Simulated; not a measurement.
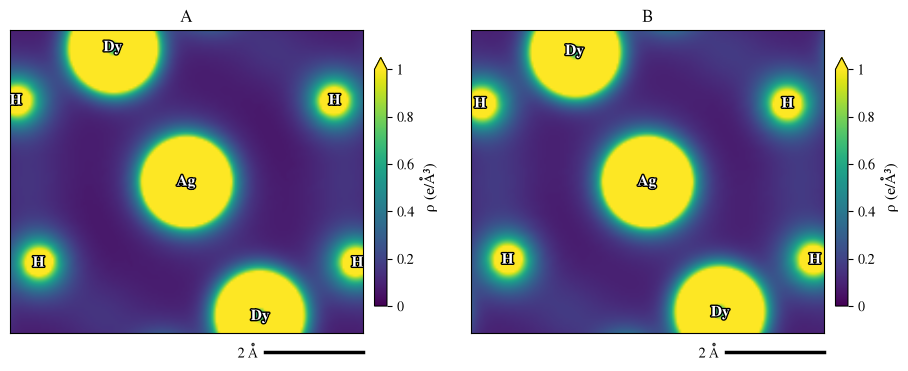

DyAgH2. The valence electron density of two cells that differ in size and shape, on the (001) plane of each (indices in the axes of the calculation cell), at one length scale and on one colour scale; one has 12.7 and the other 13.8 Å³ an atom.

Space group I4₁/amd; a generated structure, not necessarily the stable one; computed without spin polarisation; no Hubbard U on the f states and no spin–orbit coupling.

Method: DFT PBE, scalar-relativistic, plane waves, PAW; 4f electrons in the core of a trivalent norm-conserving potential.

In a pseudopotential calculation such maps are meaningful between the atoms, not at the nuclei.

The larger cell:

```
Dy Ag H
1.0
    -2.20582    2.20582    5.69122
     2.20582   -2.20582    5.69122
     2.20582    2.20582   -5.69122
Dy Ag H
2 2 4
Cartesian
  0.0000 0.0000 0.0000
  0.0000 2.2058 2.8456
  0.0000 0.0000 5.6912
  2.2058 0.0000 2.8456
  0.0000 0.0000 2.2562
  0.0000 0.0000 9.1262
  0.0000 2.2058 0.5894
  0.0000 2.2058 5.1018
```

The smaller cell: a = 6.255 Å, b = 6.255 Å, c = 6.255 Å, α = 139.72°, β = 139.72°, γ = 58.28°.

Which is the denser cell? Describe the effect of the change.

Answer. Panel B is the smaller cell, by 8 % in volume. From the larger cell to the smaller, the shortest Dy–H contact goes from 2.26 to 2.20 Å, and the density at its midpoint from 0.35 to 0.4 e/Å³; the pressure goes from −3.9 to 2.4 GPa.

Time and hardware: of two timed runs behind this (PBE fixed-volume relaxation; inputs of 8 atoms), the shorter needed 3 min of wall time and the longer 3.6 min, on one thread of Arm Neoverse V2. Launch command: `dft run input.yaml --threads 1 --pin off --max-ram 2816MiB --backend cpu --events-out ev --progress --plain --runs-dir out`. The hosts were shared, so the times are rough. The program was a development build.
